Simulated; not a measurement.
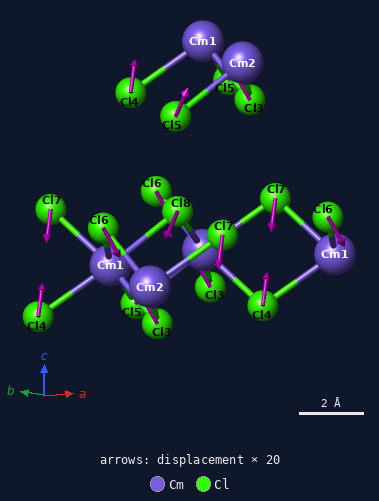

This is a relaxation of a crystal of CmCl3 (built on the BiI3 type). The starting structure is drawn; purple arrows show the displacements (the part carried along by the change of the cell is left out), 20 times their true length.

Style: ball-and-stick. Shown: the atoms within 5.8 Å of the atom that moves most (axes of the conventional cell (3 times the calculation's cell)), from a free direction. Lengths and directions refer to the drawn axes.

Case: volume 38.764 Å^3/atom.

Computed with DFT PBE+U, scalar-relativistic, plane waves, PAW. Settings: plane-wave cutoff 420 eV; k-point mesh 4 × 4 × 4; occupations gaussian; smearing width 0.05 eV; U Cm 4.0 eV; collinear spin; cell relaxed at fixed volume; force threshold 0.04 eV/Å; at most 40 steps.

Question: Which element moves most?

Answer: Chlorine: up to 0.056 Å, against 0.000 Å for curium.

Question: What happened in the run?

Answer: After 2 accepted moves (3 points after the start) the energy has fallen by 64.6 meV per cell of the calculation. Largest force component: 0.29 eV/Å at the start, 0.011 eV/Å at the end. Pressure: −1.39 GPa at the start and −0.15 GPa at the end. The SCF was repeated once at an unchanged geometry on a basis and grid sized afresh for the cell, which shifted the energy by less than 0.05 meV per cell of the calculation at most. The largest moves relative to the cell, 0.056 Å, are those of Cl3, Cl4, Cl5, Cl6, Cl7 and Cl8. Cl8 goes along [0 3 −2]. Cm stays in place. The drawn cell changes at constant volume: a = b 7.361 → 7.314 Å (−0.6 %), c 19.824 → 20.082 Å (+1.3 %). Near-neighbour distances that change, for instance: Cm1–Cl3 2.784 → 2.746 Å, Cm1–Cl6 2.780 → 2.744 Å. The space group stays R-3 (No. 148). The run may lie on a higher electronic state than the lowest, so the end point isn't shown to be the ground-state structure. The run took roughly 5 core-minutes on a shared host.
